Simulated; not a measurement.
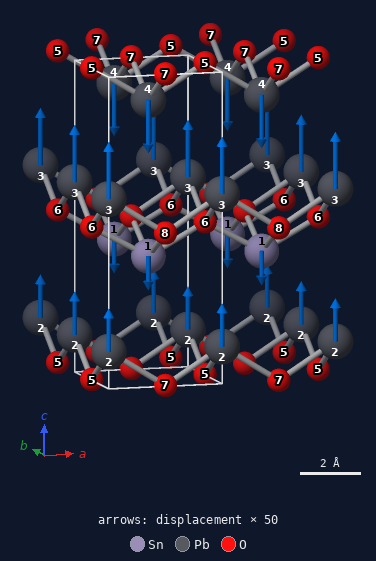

A relaxation of a crystal of SnPb3O4 (a generated structure, set up in P4mm). The starting structure is drawn; blue arrows show the displacements (the part carried along by the change of the cell is left out), magnified 50 times.

Style: ball-and-stick. Shown: the cell of the calculation, repeated 2 × 2 × 1 with one cell outlined, slightly off an axis.

Computed with DFT PBE, scalar-relativistic, plane waves, PAW. Set-up: plane-wave cutoff 420 eV; k-point mesh 8 × 8 × 4; occupations gaussian; smearing width 0.02 eV; no spin polarisation; cell relaxed at fixed volume; force threshold 0.01 eV/Å; at most 30 steps.

Describe the change and its energy.

The energy falls by 4.1 meV per atom in 4 accepted moves (6 points after the start). The largest force component goes from 0.44 to 0.0041 eV/Å. Pressure: 2.91 GPa at the start and 0.95 GPa at the end. The line search rejected the trial step at point 3 of the run, counted from 0. The SCF was repeated once at an unchanged geometry on a basis and grid sized afresh for the cell, which shifted the energy by 0.1 meV per atom at most. Pb3 moves most relative to the cell: 0.039 Å along +c. By element the largest moves are Pb 0.039 Å, Sn 0.023 Å, O 0.006 Å. The drawn cell changes at constant volume: a = b 3.951 → 3.985 Å (+0.9 %), c 10.522 → 10.342 Å (−1.7 %). Among the contacts that change: Pb2–O5 2.325 → 2.348 Å, Pb4–O5 2.297 → 2.317 Å, Sn1–O6 2.247 → 2.265 Å. The space group stays P4mm (No. 99).

Limits of the set-up: without a dispersion correction the spacing of layers or molecules that only dispersion holds together is unreliable.

The PBE fixed-volume relaxation behind this (8 atoms in its input) took 82 s (wall time) on 4 threads of Arm Neoverse V2, with a peak memory of 0.64 GiB. Command: `dft run input.yaml --threads 4 --pin off --max-ram 8192MiB --backend cpu --events-out ev --progress --plain --runs-dir out`. The host was shared with other jobs. The program was a development build.
